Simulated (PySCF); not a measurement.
# Run report: BSi$_{2}$NH$_{8}$, geometry relaxation

BSi$_{2}$NH$_{8}$, computed with PBE0-D3(BJ)/def2-SVP geometry optimisation, gas phase (PySCF 2.14.0).

It belongs to a series of runs on one base structure; here: H on N replaced by BH2.

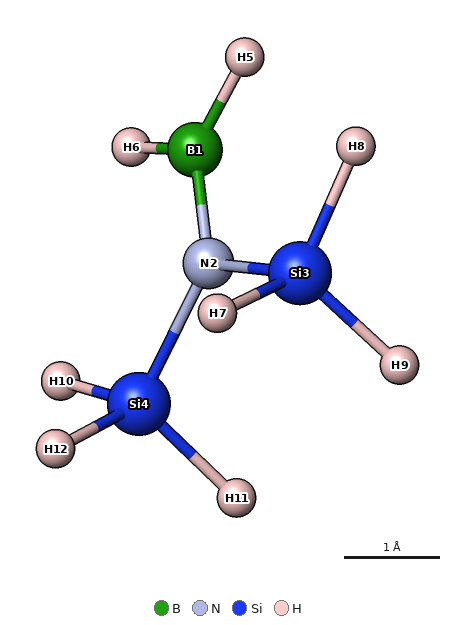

*The input geometry (ball-and-stick view, seen at a tilt; atoms are numbered from 1 in the order of the input).*

Bond lengths as drawn: B–H 1.16 to 1.21 Å, B–N 1.38 Å, H–Si 1.44 to 1.49 Å and N–Si 1.72 to 1.74 Å.

### Input
```
{"job": {"xc": "PBE0", "basis": "def2-SVP", "d3": "d3bj", "grid": 1, "shake": 0.01, "kind": "geom"}, "charge": 0, "multiplicity": 1}
B     -0.016430     1.664640     0.281320
N     -0.011550     0.294110     0.082640
Si     1.468060    -0.626520     0.156630
Si    -1.425640    -0.629610    -0.256850
H      0.954760     2.264310     0.485550
H     -1.061590     2.267990     0.216060
H      1.348470    -1.614080     1.239000
H      2.608130     0.292690     0.434120
H      1.662010    -1.289080    -1.107630
H     -2.608730     0.265320    -0.242160
H     -1.295960    -1.269680    -1.555100
H     -1.581850    -1.648350     0.801530
```

The first line tells a small driver script what to run in PySCF; the rest is the geometry in Å.

Command:
```bash
OMP_NUM_THREADS=1 python <driver script> task.json out
```

### What the program printed
```
step   0  E = -662.84682545  max force = 0.025265
step   1  E = -662.85334496  max force = 0.003543
step   2  E = -662.85353670  max force = 0.000975
step   3  E = -662.85354004  max force = 0.000888
step   4  E = -662.85354845  max force = 0.000195
optimisation converged
```

### Trajectory as extended XYZ (Å, eV, eV/Å), 5 frames, from step=0 to step=4
```
12
Properties=species:S:1:pos:R:3:forces:R:3 step=0 energy=-18036.98084
B    -0.0164    1.6646    0.2813   -1.2680   0.6455  -0.1668
N    -0.0115    0.2941    0.0826    0.5922  -0.2879   0.0034
Si    1.4681   -0.6265    0.1566    0.7725   0.6308   0.7236
Si   -1.4256   -0.6296   -0.2569   -1.2992   0.1572   0.3602
H     0.9548    2.2643    0.4855    1.2175   0.5716   0.2797
H    -1.0616    2.2680    0.2161   -0.1279   0.0388   0.0178
H     1.3485   -1.6141    1.2390    0.0128  -0.3941   0.2722
H     2.6081    0.2927    0.4341   -0.0063  -0.0356  -0.0096
H     1.6620   -1.2891   -1.1076    0.1717  -0.5997  -0.8998
H    -2.6087    0.2653   -0.2422   -0.1068   0.0511  -0.0442
H    -1.2960   -1.2697   -1.5551    0.0747  -0.4341  -0.6788
H    -1.5818   -1.6483    0.8015   -0.0332  -0.3434   0.1423
12
Properties=species:S:1:pos:R:3:forces:R:3 step=1 energy=-18037.15824
B    -0.1956    1.3962    0.0005    0.1606  -0.0032   0.0517
N    -0.1592   -0.0056   -0.1921   -0.0846   0.0468   0.0125
Si    1.3775   -0.8926   -0.1086   -0.0668  -0.1822  -0.1533
Si   -1.6557   -0.9106   -0.5216    0.1808  -0.1317  -0.1054
H     0.8323    2.0098    0.2199   -0.0792  -0.0884  -0.0282
H    -1.2474    1.9908   -0.0434   -0.0748  -0.0008  -0.0271
H     1.2936   -1.9357    0.9616    0.0112   0.0705   0.0091
H     2.4958    0.0503    0.1551   -0.0187   0.0248   0.0129
H     1.5966   -1.6210   -1.4048   -0.0040   0.1019   0.1066
H    -2.8269    0.0046   -0.5118    0.0290   0.0338   0.0306
H    -1.5349   -1.5913   -1.8526   -0.0218   0.0804   0.0563
H    -1.8072   -1.9928    0.4987   -0.0318   0.0481   0.0343
12
Properties=species:S:1:pos:R:3:forces:R:3 step=2 energy=-18037.16346
B    -0.1966    1.3854    0.0013    0.0502   0.0428  -0.0028
N    -0.1604   -0.0143   -0.1933   -0.0480  -0.0297  -0.0010
Si    1.3771   -0.8948   -0.1112   -0.0005  -0.0363  -0.0285
Si   -1.6528   -0.9165   -0.5242    0.0392  -0.0205  -0.0245
H     0.8334    1.9874    0.2195   -0.0259  -0.0023   0.0038
H    -1.2500    1.9816   -0.0530   -0.0038  -0.0200   0.0000
H     1.3029   -1.9268    0.9671    0.0056   0.0136   0.0136
H     2.4796    0.0658    0.1560    0.0065   0.0002   0.0056
H     1.6086   -1.6123   -1.4029   -0.0005   0.0197   0.0094
H    -2.8069    0.0198   -0.5013   -0.0086   0.0028   0.0105
H    -1.5471   -1.5825   -1.8586   -0.0034   0.0155   0.0034
H    -1.8189   -1.9907    0.5015   -0.0108   0.0143   0.0105
12
Properties=species:S:1:pos:R:3:forces:R:3 step=3 energy=-18037.16355
B    -0.1944    1.3827    0.0000   -0.0457   0.0277   0.0039
N    -0.1589   -0.0172   -0.1945    0.0249  -0.0142  -0.0003
Si    1.3788   -0.8980   -0.1121    0.0057   0.0043   0.0076
Si   -1.6516   -0.9165   -0.5259   -0.0050   0.0158  -0.0001
H     0.8261    1.9959    0.2241    0.0163  -0.0261  -0.0032
H    -1.2531    1.9693   -0.0565    0.0007   0.0057  -0.0015
H     1.3071   -1.9247    0.9710    0.0029   0.0008   0.0051
H     2.4803    0.0645    0.1549    0.0038  -0.0022   0.0007
H     1.6116   -1.6134   -1.4028    0.0011  -0.0029  -0.0094
H    -2.8022    0.0249   -0.4977   -0.0061  -0.0077   0.0016
H    -1.5514   -1.5779   -1.8618    0.0018  -0.0016  -0.0057
H    -1.8234   -1.9874    0.5022   -0.0005   0.0003   0.0014
12
Properties=species:S:1:pos:R:3:forces:R:3 step=4 energy=-18037.16378
B    -0.1958    1.3828   -0.0001   -0.0066   0.0037   0.0062
N    -0.1601   -0.0174   -0.1947    0.0038  -0.0100  -0.0029
Si    1.3789   -0.8965   -0.1117    0.0000   0.0054   0.0068
Si   -1.6526   -0.9169   -0.5266   -0.0027   0.0092   0.0004
H     0.8298    1.9872    0.2241    0.0041   0.0044  -0.0008
H    -1.2521    1.9736   -0.0563    0.0015  -0.0014  -0.0024
H     1.3089   -1.9222    0.9728    0.0011   0.0008   0.0010
H     2.4800    0.0667    0.1549    0.0004  -0.0024  -0.0008
H     1.6124   -1.6120   -1.4025   -0.0002  -0.0029  -0.0048
H    -2.8050    0.0225   -0.4976   -0.0012  -0.0041   0.0006
H    -1.5517   -1.5775   -1.8630    0.0002  -0.0011  -0.0031
H    -1.8238   -1.9879    0.5014   -0.0004  -0.0015  -0.0002
```

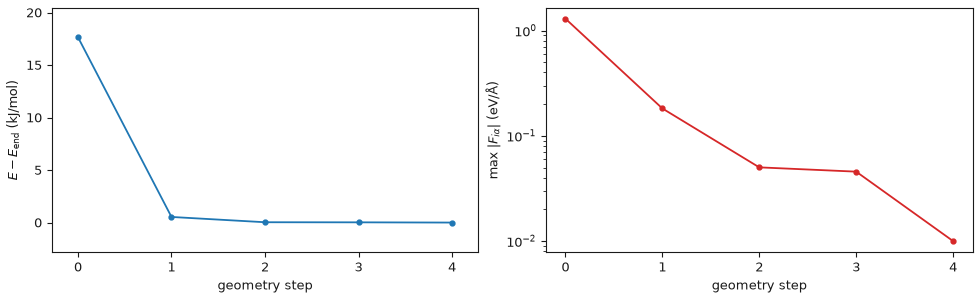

*Progress of the relaxation, step by step (steps are counted from 0).*

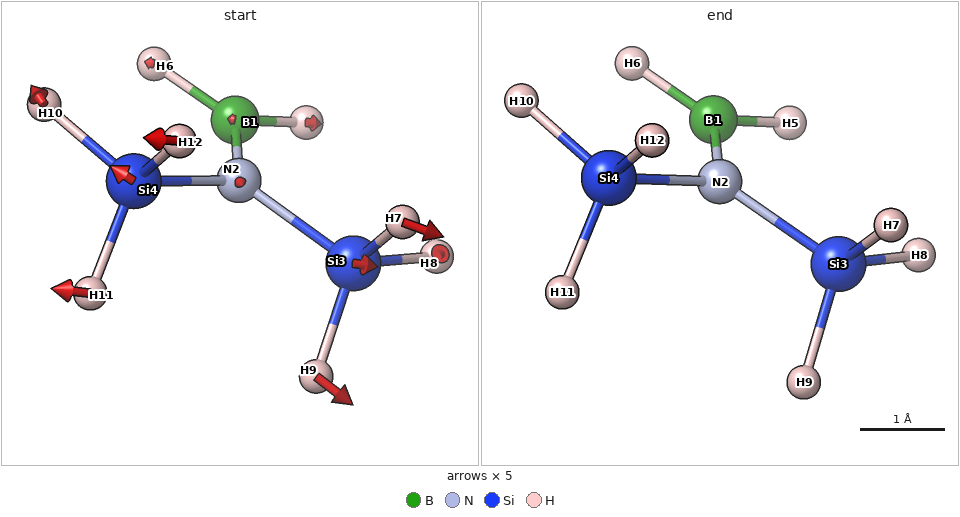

*Before (left) and after (right) the relaxation, at one scale (ball-and-stick view, seen at a tilt). The red arrows give the displacements, magnified 5 times.*

The largest move after the best rigid fit is that of H9, 0.12 Å. Largest moves by element: H 0.12 Å, Si 0.07 Å, N 0.02 Å, B 0.02 Å. Among the contacts that change: Si3–H9 1.440 → 1.494 Å, B1–H5 1.160 → 1.211 Å, N2–Si4 1.723 → 1.774 Å, Si4–H11 1.453 → 1.494 Å. Among the angles that change: Si3–N2–Si4 114.9° → 119.2°, B1–N2–Si4 123.8° → 120.4°, N2–B1–H5 122.3° → 119.9°. The energy falls by 17.7 kJ/mol in 4 geometry steps. The largest force component goes from 1.3 to 0.01 eV/Å. (Atoms are counted from 1 in the order of the input.)

### Key numbers

| quantity | value |
| --- | --- |
| outcome | converged |
| total energy | −662.853548 hartree |
| dipole moment | 0.95 D |
| point group | C2 |
| hardware | 1 CPU thread, shared host |
| wall time | 19 s |
| peak memory | 0.44 GiB |

Hardware used: one thread of Arm Neoverse V1. The machine was shared with other jobs.
